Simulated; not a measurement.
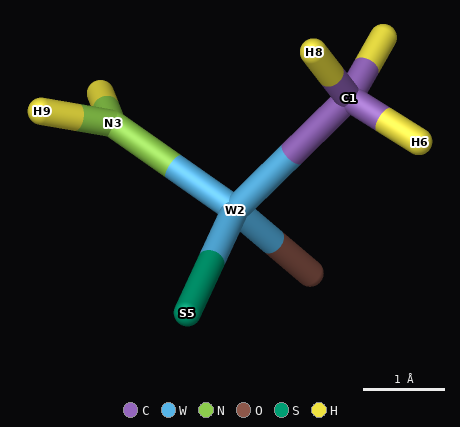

CH5NOSW, before the relaxation. The picture is a stick view, seen from a free direction.

The start comes from GFN2-xTB.

Theory: RKS PBE0-D4/def2-TZVP.

Input
```yaml
crystal:
  periodic: [false, false, false]
  atoms:
    - {symbol: C, position_ang: [-1.540550, -0.243060, 0.229860]}
    - {symbol: W, position_ang: [0.369110, 0.331250, -0.686950]}
    - {symbol: N, position_ang: [1.793570, -0.303260, 0.505000]}
    - {symbol: O, position_ang: [0.291610, -0.332930, -2.231470]}
    - {symbol: S, position_ang: [0.260180, 2.513650, -0.659770]}
    - {symbol: H, position_ang: [-2.394970, 0.128360, -0.365270]}
    - {symbol: H, position_ang: [-1.685870, -1.335260, 0.310380]}
    - {symbol: H, position_ang: [-1.682240, 0.167140, 1.247250]}
    - {symbol: H, position_ang: [2.261930, 0.252870, 1.233910]}
    - {symbol: H, position_ang: [2.327240, -1.178760, 0.417060]}
basis:
  gaussian: {orbitals: def2-TZVP}
hamiltonian: {xc: pbe0, dispersion: d4}
relax: {f_tol: 0.005, max_steps: 150}
```

Command:
```bash
dft run in.yaml --threads 4 --pin off --events-out ev --progress --plain --max-ram 10444MiB
```

Predict the outcome.

Answer. After 6 geometry steps the energy has fallen by 0.217 eV. The largest force component goes from 2.2 to 0.0047 eV/Å. The atom that moves furthest after the best rigid fit is H10 (0.14 Å). By element the largest moves are H 0.14 Å, O 0.10 Å, W 0.10 Å, N 0.07 Å, S 0.03 Å, C 0.02 Å. Among the contacts that change: C1–W2 2.195 → 2.111 Å, W2–S5 2.185 → 2.139 Å, W2–N3 1.963 → 1.927 Å, N3–H10 1.029 → 1.010 Å. Among the angles between lasting bonds that change: N3–W2–O4 117.6° → 111.6°, H9–N3–H10 106.5° → 111.1°, W2–C1–H7 113.8° → 109.6°.

Final geometry:

```xyz
10

C    -1.5216   -0.2320    0.2393
W     0.3148    0.3632   -0.6140
N     1.7208   -0.3187    0.5144
O     0.3360   -0.3666   -2.1481
S     0.2701    2.5009   -0.6830
H    -2.3509    0.1108   -0.3842
H    -1.5594   -1.3236    0.3039
H    -1.6348    0.1947    1.2388
H     2.1768    0.2249    1.2338
H     2.2482   -1.1533    0.2991
```

The end point in the same view:

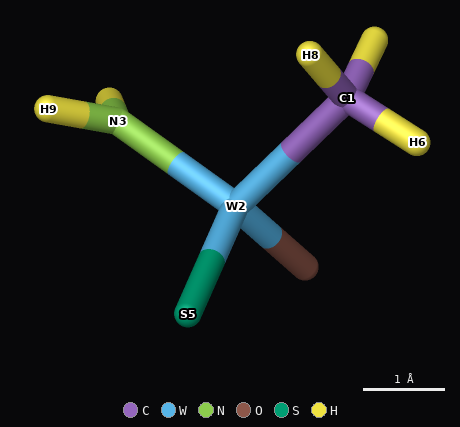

A run of the PBE0-D4/def2-TZVP relaxation behind this (10 atoms in its input) took 25 s (wall time) on 4 threads of Arm Neoverse V2. The host was shared with other jobs. The program was a development build.
